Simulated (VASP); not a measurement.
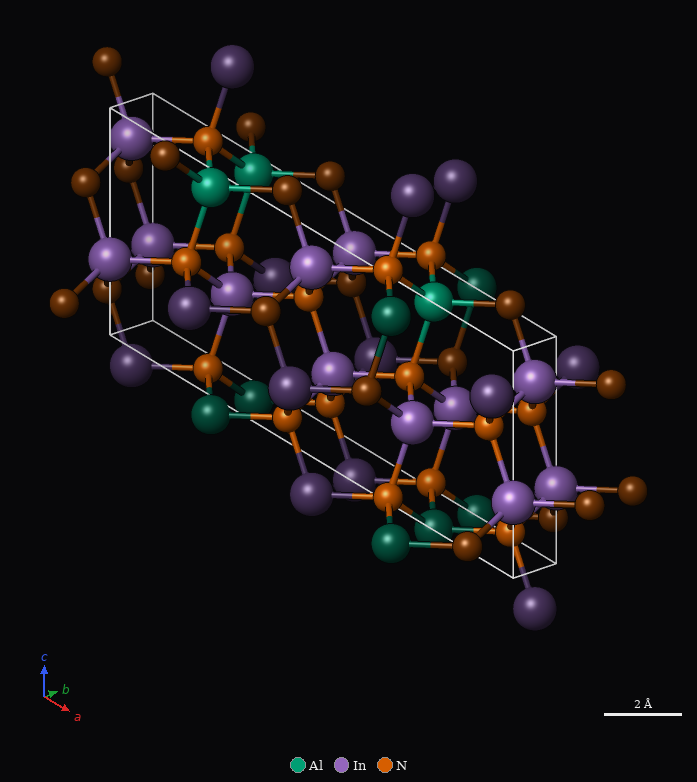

*The input geometry (ball-and-stick view of the cell 2 times as large as that of the calculation, set on its symmetry axes, seen slightly off an axis; neighbours outside the cell are drawn fainter).*

Near neighbours in the crystal (not all of them lie inside the picture): Al has 4 N at 2.10 to 2.11 Å; In has 4 N at 2.10 to 2.11 Å; N has 1 Al at 2.10 to 2.11 Å and 3 In at 2.10 to 2.11 Å; N has 4 In at 2.10 to 2.11 Å; N has 2 Al at 2.10 Å and 2 In at 2.10 to 2.11 Å.

**Run report: AlIn3N4, geometry relaxation (part 1 of 7)**

AlIn3N4 (8 atoms in the cell), computed with Kohn-Sham DFT of a periodic cell, PBEsol, VASP PAW PBE potentials, recommended, no spin polarisation (VASP 6.6.1).

The run did not end well.

INCAR:
```
ALGO     = Fast           # electronic algorithm
EDIFF    = 1E-7           # SCF threshold, eV
EDIFFG   = -0.01          # ionic threshold
ENCUT    = 200            # plane-wave cutoff, eV
GGA      = PS             # functional
IBRION   = 2              # ionic algorithm
ISIF     = 3              # what is computed and relaxed
ISMEAR   = 0              # smearing method
KPAR     = 2            
LASPH    = True           # aspherical terms in the spheres
LCHARG   = False          # write CHGCAR
LREAL    = False          # projectors in reciprocal space
LWAVE    = False          # write WAVECAR
NELM     = 100            # most SCF steps
NSW      = 40             # ionic steps
PREC     = Accurate       # precision mode
SIGMA    = 0.02           # smearing width, eV
```

KPOINTS:
```
k-points
0
Gamma
  10 6 10
```

POSCAR:
```
AlIn3N4
1.0
   -3.4433426000      0.0000000000      0.0000000000
    0.0000000000      5.9640443300      0.0000000000
    1.7216713000     -2.9820221700     -5.5593551200
Al In N
1 3 4
Direct
    0.7497615300      0.4164282000      0.4995230700
    0.2497615300      0.9164282000      0.4995230700
    0.9997615400      0.3330948700      0.9995230700
    0.4997615400      0.8330948700      0.9995230700
    0.5602384600      0.2269051300      0.1204769300
    0.0602384600      0.7269051300      0.1204769300
    0.8102384700      0.1435718000      0.6204769300
    0.3102384700      0.6435718000      0.6204769300
```

Run on 2 threads of Intel Xeon (Granite Rapids), 64 GiB of memory available, shared host.

Command:
```bash
cat potpaw_PBE.64/Al/POTCAR potpaw_PBE.64/In_d/POTCAR potpaw_PBE.64/N/POTCAR > POTCAR
mpirun -np 2 vasp_std > vasp.out
```

OSZICAR:
```
N       E                     dE             d eps       ncg     rms          rms(c)
DAV:   1     0.407051109916E+03    0.40705E+03   -0.17711E+04 12834   0.101E+03
DAV:   2    -0.119029778428E+02   -0.41895E+03   -0.40484E+03 14240   0.331E+02
DAV:   3    -0.520154765951E+02   -0.40112E+02   -0.39511E+02 14992   0.115E+02
DAV:   4    -0.533098345326E+02   -0.12944E+01   -0.12895E+01 15574   0.200E+01
DAV:   5    -0.533478192535E+02   -0.37985E-01   -0.37969E-01 16946   0.306E+00    0.211E+01
RMM:   6    -0.496839482144E+02    0.36639E+01   -0.91974E+00 13314   0.128E+01    0.121E+01
RMM:   7    -0.495448309280E+02    0.13912E+00   -0.36690E+00 15515   0.619E+00    0.454E+00
RMM:   8    -0.494415989668E+02    0.10323E+00   -0.10976E+00 12776   0.465E+00    0.990E-01
RMM:   9    -0.493909346213E+02    0.50664E-01   -0.14367E-01 13347   0.258E+00    0.547E-01
RMM:  10    -0.494066178061E+02   -0.15683E-01   -0.13363E-01 12798   0.134E+00    0.681E-01
RMM:  11    -0.493930234076E+02    0.13594E-01   -0.26016E-02 12822   0.817E-01    0.202E-01
RMM:  12    -0.494019598348E+02   -0.89364E-02   -0.76451E-02 15127   0.926E-01    0.499E-01
RMM:  13    -0.493939245674E+02    0.80353E-02   -0.13259E-02 12828   0.518E-01    0.223E-01
RMM:  14    -0.493931821792E+02    0.74239E-03   -0.85525E-03 12973   0.310E-01    0.449E-02
RMM:  15    -0.493933439343E+02   -0.16176E-03   -0.21973E-03 16095   0.178E-01    0.507E-02
RMM:  16    -0.493933498082E+02   -0.58739E-05   -0.17644E-04 14879   0.589E-02    0.480E-02
RMM:  17    -0.493933441969E+02    0.56113E-05   -0.27957E-05 16697   0.237E-02    0.477E-02
RMM:  18    -0.493933566162E+02   -0.12419E-04   -0.18707E-05 13710   0.190E-02    0.770E-02
RMM:  19    -0.493933519701E+02    0.46461E-05   -0.31614E-06 13656   0.136E-02    0.553E-02
RMM:  20    -0.493933455315E+02    0.64386E-05   -0.48420E-06 12902   0.956E-03    0.197E-02
RMM:  21    -0.493933426202E+02    0.29113E-05   -0.28263E-06 11734   0.658E-03    0.182E-02
RMM:  22    -0.493933372991E+02    0.53212E-05   -0.12908E-05 16895   0.115E-02    0.103E-02
RMM:  23    -0.493933363631E+02    0.93594E-06   -0.30277E-06 13068   0.629E-03    0.426E-03
RMM:  24    -0.493933361431E+02    0.21997E-06   -0.14350E-06 11985   0.423E-03    0.258E-03
RMM:  25    -0.493933361498E+02   -0.66539E-08   -0.47568E-07  9775   0.295E-03
   1 F= -.49393336E+02 E0= -.49393313E+02  d E =-.493933E+02
       N       E                     dE             d eps       ncg     rms          rms(c)
DAV:   1    -0.541559931037E+03   -0.49217E+03   -0.64789E+03 19536   0.948E+02    0.611E+02
RMM:   2     0.666615074719E+02    0.60822E+03   -0.12943E+03 15065   0.641E+02    0.570E+01
RMM:   3     0.660613575144E+02   -0.60015E+00   -0.72090E+02 18024   0.225E+02    0.124E+02
RMM:   4     0.579110114732E+02   -0.81503E+01   -0.16339E+02 18390   0.101E+02    0.146E+02
RMM:   5     0.538693478397E+02   -0.40417E+01   -0.57271E+01 18607   0.451E+01    0.127E+02
RMM:   6     0.590000687253E+02    0.51307E+01   -0.85287E+01 16588   0.832E+01    0.269E+02
RMM:   7     0.600861930294E+02    0.10861E+01   -0.27985E+01 17383   0.375E+01    0.132E+02
RMM:   8     0.585095874155E+02   -0.15766E+01   -0.15046E+01 19488   0.212E+01    0.132E+02
RMM:   9     0.598568335928E+02    0.13472E+01   -0.74506E+00 16836   0.185E+01    0.557E+01
RMM:  10     0.602693406736E+02    0.41251E+00   -0.54520E+00 16612   0.172E+01    0.147E+01
RMM:  11     0.600583509448E+02   -0.21099E+00   -0.48404E+00 17513   0.126E+01    0.175E+01
RMM:  12     0.597676590398E+02   -0.29069E+00   -0.34243E+00 19414   0.843E+00    0.135E+01
RMM:  13     0.595416059849E+02   -0.22605E+00   -0.31449E+00 19837   0.642E+00    0.159E+01
RMM:  14     0.593774908752E+02   -0.16412E+00   -0.28333E+00 16835   0.631E+00    0.227E+01
RMM:  15     0.592148315465E+02   -0.16266E+00   -0.24592E+00 16795   0.615E+00    0.281E+01
RMM:  16     0.590440627246E+02   -0.17077E+00   -0.21555E+00 19538   0.491E+00    0.277E+01
RMM:  17     0.588821355357E+02   -0.16193E+00   -0.20196E+00 20102   0.428E+00    0.275E+01
RMM:  18     0.587400498020E+02   -0.14209E+00   -0.17860E+00 20067   0.390E+00    0.276E+01
RMM:  19     0.586072790546E+02   -0.13277E+00   -0.16668E+00 16861   0.375E+00    0.264E+01
RMM:  20     0.584952997044E+02   -0.11198E+00   -0.14330E+00 19142   0.352E+00    0.257E+01
RMM:  21     0.584024604974E+02   -0.92839E-01   -0.12929E+00 18970   0.356E+00    0.236E+01
RMM:  22     0.583294272603E+02   -0.73033E-01   -0.11333E+00 21406   0.372E+00    0.176E+01
RMM:  23     0.582561465375E+02   -0.73281E-01   -0.10252E+00 19672   0.326E+00    0.146E+01
RMM:  24     0.581911616700E+02   -0.64985E-01   -0.91622E-01 18375   0.309E+00    0.124E+01
RMM:  25     0.581283684266E+02   -0.62793E-01   -0.85948E-01 18677   0.288E+00    0.113E+01
RMM:  26     0.580697041547E+02   -0.58664E-01   -0.80258E-01 18533   0.276E+00    0.107E+01
RMM:  27     0.580136721711E+02   -0.56032E-01   -0.76238E-01 19183   0.271E+00    0.101E+01
RMM:  28     0.579633828620E+02   -0.50289E-01   -0.72094E-01 22613   0.306E+00    0.844E+00
RMM:  29     0.579114511433E+02   -0.51932E-01   -0.69099E-01 19554   0.262E+00    0.782E+00
RMM:  30     0.578626561191E+02   -0.48795E-01   -0.64406E-01 20049   0.237E+00    0.777E+00
RMM:  31     0.578154174586E+02   -0.47239E-01   -0.62011E-01 20019   0.227E+00    0.770E+00
RMM:  32     0.577701193664E+02   -0.45298E-01   -0.59238E-01 19010   0.220E+00    0.772E+00
RMM:  33     0.577270886686E+02   -0.43031E-01   -0.56656E-01 17847   0.215E+00    0.775E+00
RMM:  34     0.576868288932E+02   -0.40260E-01   -0.53200E-01 22369   0.225E+00    0.786E+00
RMM:  35     0.576483982423E+02   -0.38431E-01   -0.50194E-01 23271   0.232E+00    0.773E+00
RMM:  36     0.576138183411E+02   -0.34580E-01   -0.46976E-01 21232   0.214E+00    0.762E+00
RMM:  37     0.575793279656E+02   -0.34490E-01   -0.46093E-01 23299   0.222E+00    0.789E+00
RMM:  38     0.575465524825E+02   -0.32775E-01   -0.43289E-01 20933   0.201E+00    0.794E+00
RMM:  39     0.575151336975E+02   -0.31419E-01   -0.41289E-01 20287   0.189E+00    0.789E+00
RMM:  40     0.574861441832E+02   -0.28990E-01   -0.38893E-01 20325   0.185E+00    0.782E+00
RMM:  41     0.574540781743E+02   -0.32066E-01   -0.40076E-01 23416   0.228E+00    0.745E+00
RMM:  42     0.574197233741E+02   -0.34355E-01   -0.39932E-01 23408   0.221E+00    0.725E+00
RMM:  43     0.573898735966E+02   -0.29850E-01   -0.36991E-01 21858   0.193E+00    0.702E+00
RMM:  44     0.573717082900E+02   -0.18165E-01   -0.32761E-01 23047   0.194E+00    0.661E+00
RMM:  45     0.573485259251E+02   -0.23182E-01   -0.31663E-01 19678   0.167E+00    0.656E+00
RMM:  46     0.573221788491E+02   -0.26347E-01   -0.31077E-01 23101   0.183E+00    0.629E+00
RMM:  47     0.572886473570E+02   -0.33531E-01   -0.32893E-01 23422   0.229E+00    0.435E+00
RMM:  48     0.572732797014E+02   -0.15368E-01   -0.28030E-01 21910   0.177E+00    0.364E+00
RMM:  49     0.572677748163E+02   -0.55049E-02   -0.28338E-01 23422   0.221E+00    0.247E+00
RMM:  50     0.572535155001E+02   -0.14259E-01   -0.32733E-01 23422   0.252E+00    0.111E+00
RMM:  51     0.572329999118E+02   -0.20516E-01   -0.27975E-01 23365   0.193E+00    0.774E-01
RMM:  52     0.572152696733E+02   -0.17730E-01   -0.24268E-01 19087   0.156E+00    0.756E-01
RMM:  53     0.571975748050E+02   -0.17695E-01   -0.23567E-01 19678   0.144E+00    0.778E-01
RMM:  54     0.571812608488E+02   -0.16314E-01   -0.22648E-01 20153   0.142E+00    0.829E-01
RMM:  55     0.571662591916E+02   -0.15002E-01   -0.21804E-01 20622   0.143E+00    0.804E-01
RMM:  56     0.571530136113E+02   -0.13246E-01   -0.21191E-01 23365   0.157E+00    0.588E-01
RMM:  57     0.571384871717E+02   -0.14526E-01   -0.21031E-01 23255   0.151E+00    0.551E-01
RMM:  58     0.571235146673E+02   -0.14973E-01   -0.20237E-01 20481   0.133E+00    0.576E-01
RMM:  59     0.571089364020E+02   -0.14578E-01   -0.19611E-01 20062   0.125E+00    0.602E-01
RMM:  60     0.570949167622E+02   -0.14020E-01   -0.19028E-01 17116   0.121E+00    0.612E-01
RMM:  61     0.570811962521E+02   -0.13721E-01   -0.18598E-01 17386   0.119E+00    0.590E-01
RMM:  62     0.570678324884E+02   -0.13364E-01   -0.18094E-01 20262   0.118E+00    0.649E-01
RMM:  63     0.570549279781E+02   -0.12905E-01   -0.17685E-01 19719   0.116E+00    0.617E-01
RMM:  64     0.570422752193E+02   -0.12653E-01   -0.17320E-01 20391   0.115E+00    0.596E-01
RMM:  65     0.570298771620E+02   -0.12398E-01   -0.16944E-01 20719   0.115E+00    0.551E-01
RMM:  66     0.570177426471E+02   -0.12135E-01   -0.16545E-01 20181   0.111E+00    0.560E-01
RMM:  67     0.570057737569E+02   -0.11969E-01   -0.16197E-01 18321   0.105E+00    0.569E-01
RMM:  68     0.569940682226E+02   -0.11706E-01   -0.15880E-01 19447   0.105E+00    0.536E-01
RMM:  69     0.569824984114E+02   -0.11570E-01   -0.15630E-01 19370   0.102E+00    0.514E-01
RMM:  70     0.569710424416E+02   -0.11456E-01   -0.15404E-01 15764   0.995E-01    0.506E-01
RMM:  71     0.569596958689E+02   -0.11347E-01   -0.15205E-01 15895   0.979E-01    0.495E-01
RMM:  72     0.569482098979E+02   -0.11486E-01   -0.15270E-01 23421   0.116E+00    0.304E-01
RMM:  73     0.569370547623E+02   -0.11155E-01   -0.14835E-01 21845   0.995E-01    0.321E-01
RMM:  74     0.569261764086E+02   -0.10878E-01   -0.14503E-01 16405   0.947E-01    0.326E-01
RMM:  75     0.569156723602E+02   -0.10504E-01   -0.14039E-01 14083   0.924E-01    0.332E-01
RMM:  76     0.569057051267E+02   -0.99672E-02   -0.13427E-01 13374   0.905E-01    0.336E-01
RMM:  77     0.568961923976E+02   -0.95127E-02   -0.12829E-01 23419   0.935E-01    0.335E-01
RMM:  78     0.568873326122E+02   -0.88598E-02   -0.12256E-01 22518   0.892E-01    0.338E-01
RMM:  79     0.568786395859E+02   -0.86930E-02   -0.11897E-01 17995   0.870E-01    0.343E-01
RMM:  80     0.568701838230E+02   -0.84558E-02   -0.11669E-01 13775   0.850E-01    0.347E-01
RMM:  81     0.568618753308E+02   -0.83085E-02   -0.11436E-01 22454   0.848E-01    0.357E-01
RMM:  82     0.568537128032E+02   -0.81625E-02   -0.11078E-01 23422   0.102E+00    0.322E-01
RMM:  83     0.568462293514E+02   -0.74835E-02   -0.10591E-01 23366   0.853E-01    0.327E-01
RMM:  84     0.568390791415E+02   -0.71502E-02   -0.10125E-01 14721   0.814E-01    0.332E-01
RMM:  85     0.568323936802E+02   -0.66855E-02   -0.96267E-02 13949   0.797E-01    0.337E-01
RMM:  86     0.568260467257E+02   -0.63470E-02   -0.92625E-02 17675   0.787E-01    0.337E-01
RMM:  87     0.568197382693E+02   -0.63085E-02   -0.91221E-02 23418   0.825E-01    0.350E-01
RMM:  88     0.568138839805E+02   -0.58543E-02   -0.88449E-02 23357   0.782E-01    0.343E-01
RMM:  89     0.568077712192E+02   -0.61128E-02   -0.87030E-02 23409   0.793E-01    0.359E-01
RMM:  90     0.568015888011E+02   -0.61824E-02   -0.85608E-02 23417   0.785E-01    0.379E-01
RMM:  91     0.567958981187E+02   -0.56907E-02   -0.83576E-02 20349   0.745E-01    0.389E-01
RMM:  92     0.567891121050E+02   -0.67860E-02   -0.88194E-02 23422   0.975E-01    0.540E-01
RMM:  93     0.567834974383E+02   -0.56147E-02   -0.82161E-02 23421   0.771E-01    0.556E-01
RMM:  94     0.567779389650E+02   -0.55585E-02   -0.80180E-02 22915   0.735E-01    0.573E-01
RMM:  95     0.567725917263E+02   -0.53472E-02   -0.78857E-02 23076   0.724E-01    0.588E-01
RMM:  96     0.567669223136E+02   -0.56694E-02   -0.80338E-02 23421   0.828E-01    0.662E-01
RMM:  97     0.567629653154E+02   -0.39570E-02   -0.83051E-02 23421   0.959E-01    0.619E-01
RMM:  98     0.567578251180E+02   -0.51402E-02   -0.75999E-02 23395   0.759E-01    0.623E-01
RMM:  99     0.567528304829E+02   -0.49946E-02   -0.74877E-02 19848   0.709E-01    0.620E-01
RMM: 100     0.567481655997E+02   -0.46649E-02   -0.73222E-02 23421   0.732E-01
   2 F= 0.56748166E+02 E0= 0.56748166E+02  d E =0.106142E+03
       N       E                     dE             d eps       ncg     rms          rms(c)
DAV:   1    -0.538371385346E+02   -0.11059E+03   -0.93068E+03 13040   0.161E+03    0.103E+02
RMM:   2     0.633435591088E+01    0.60171E+02   -0.13302E+03 18427   0.396E+02    0.293E+02
RMM:   3     0.117172684419E+03    0.11084E+03   -0.86107E+02 16834   0.224E+02    0.190E+02
RMM:   4     0.106390781132E+03   -0.10782E+02   -0.27183E+02 18616   0.706E+01    0.199E+02
RMM:   5     0.786844354352E+02   -0.27706E+02   -0.12731E+02 18541   0.385E+01    0.300E+02
RMM:   6     0.117644803045E+03    0.38960E+02   -0.42019E+02 20132   0.791E+01    0.225E+02
RMM:   7     0.106652432483E+03   -0.10992E+02   -0.10259E+02 21578   0.269E+01    0.360E+02
RMM:   8     0.101513081279E+03   -0.51394E+01   -0.39787E+01 23087   0.186E+01    0.540E+02
RMM:   9     0.100428134887E+03   -0.10849E+01   -0.23339E+01 22261   0.117E+01    0.687E+02
RMM:  10     0.966907693452E+02   -0.37374E+01   -0.17986E+01 22570   0.969E+00    0.817E+02
RMM:  11     0.992582577142E+02    0.25675E+01   -0.11675E+01 20353   0.877E+00    0.880E+02
RMM:  12     0.984175427649E+02   -0.84071E+00   -0.92812E+00 23152   0.607E+00    0.965E+02
RMM:  13     0.989025414657E+02    0.48500E+00   -0.66843E+00 21498   0.596E+00    0.102E+03
RMM:  14     0.982725869738E+02   -0.62995E+00   -0.55126E+00 23313   0.474E+00    0.107E+03
RMM:  15     0.990675579571E+02    0.79497E+00   -0.48539E+00 21356   0.628E+00    0.110E+03
RMM:  16     0.997575916149E+02    0.69003E+00   -0.48163E+00 22219   0.611E+00    0.111E+03
RMM:  17     0.988876711115E+02   -0.86992E+00   -0.33682E+00 20602   0.436E+00    0.114E+03
RMM:  18     0.101960841064E+03    0.30732E+01   -0.45174E+00 23219   0.110E+01    0.110E+03
RMM:  19     0.101685334093E+03   -0.27551E+00   -0.22211E+00 23096   0.555E+00    0.107E+03
RMM:  20     0.103538173313E+03    0.18528E+01   -0.33980E+00 22927   0.991E+00    0.103E+03
RMM:  21     0.103619151475E+03    0.80978E-01   -0.24032E+00 22791   0.575E+00    0.964E+02
RMM:  22     0.103415355024E+03   -0.20380E+00   -0.12774E+00 23172   0.403E+00    0.930E+02
RMM:  23     0.103515524615E+03    0.10017E+00   -0.11092E+00 21787   0.393E+00    0.907E+02
RMM:  24     0.103575224197E+03    0.59700E-01   -0.10532E+00 22056   0.379E+00    0.887E+02
RMM:  25     0.103503672015E+03   -0.71552E-01   -0.83140E-01 23358   0.307E+00    0.870E+02
RMM:  26     0.103419959294E+03   -0.83713E-01   -0.29089E-01 21264   0.267E+00    0.861E+02
RMM:  27     0.103369790164E+03   -0.50169E-01   -0.38691E-01 23042   0.238E+00    0.857E+02
RMM:  28     0.103323296071E+03   -0.46494E-01   -0.25979E-01 22395   0.287E+00    0.853E+02
RMM:  29     0.104058964164E+03    0.73567E+00   -0.13669E+00 23256   0.482E+00    0.843E+02
RMM:  30     0.105496730540E+03    0.14378E+01   -0.16983E+00 23309   0.521E+00    0.816E+02
RMM:  31     0.106595671315E+03    0.10989E+01   -0.12495E+00 23318   0.389E+00    0.785E+02
RMM:  32     0.108509486338E+03    0.19138E+01   -0.16308E+00 23357   0.512E+00    0.744E+02
RMM:  33     0.110804787531E+03    0.22953E+01   -0.33356E+00 23400   0.930E+00    0.690E+02
RMM:  34     0.111354417046E+03    0.54963E+00   -0.21283E+00 23382   0.668E+00    0.651E+02
RMM:  35     0.111078876076E+03   -0.27554E+00   -0.11623E+00 23297   0.422E+00    0.637E+02
RMM:  36     0.110888367368E+03   -0.19051E+00   -0.68550E-01 23227   0.315E+00    0.632E+02
RMM:  37     0.111070139994E+03    0.18177E+00   -0.51097E-01 23003   0.301E+00    0.632E+02
RMM:  38     0.110734603453E+03   -0.33554E+00   -0.48460E-01 21743   0.267E+00    0.630E+02
RMM:  39     0.111868475838E+03    0.11339E+01   -0.75383E-01 23355   0.507E+00    0.641E+02
RMM:  40     0.112527352321E+03    0.65888E+00   -0.13474E+00 23366   0.464E+00    0.649E+02
RMM:  41     0.112548321299E+03    0.20969E-01   -0.58072E-01 23369   0.313E+00    0.652E+02
RMM:  42     0.112462501680E+03   -0.85820E-01   -0.48283E-01 23153   0.262E+00    0.656E+02
RMM:  43     0.112436517848E+03   -0.25984E-01   -0.35784E-01 23368   0.231E+00    0.660E+02
RMM:  44     0.112401774834E+03   -0.34743E-01   -0.30066E-01 23395   0.209E+00    0.666E+02
```

Run time: the PBEsol cell relaxation behind this (8 atoms in its input) lasted 41 min of wall time on 2 MPI ranks of Intel Xeon 6975P-C (Granite Rapids). The machine was shared, so the time is rough.
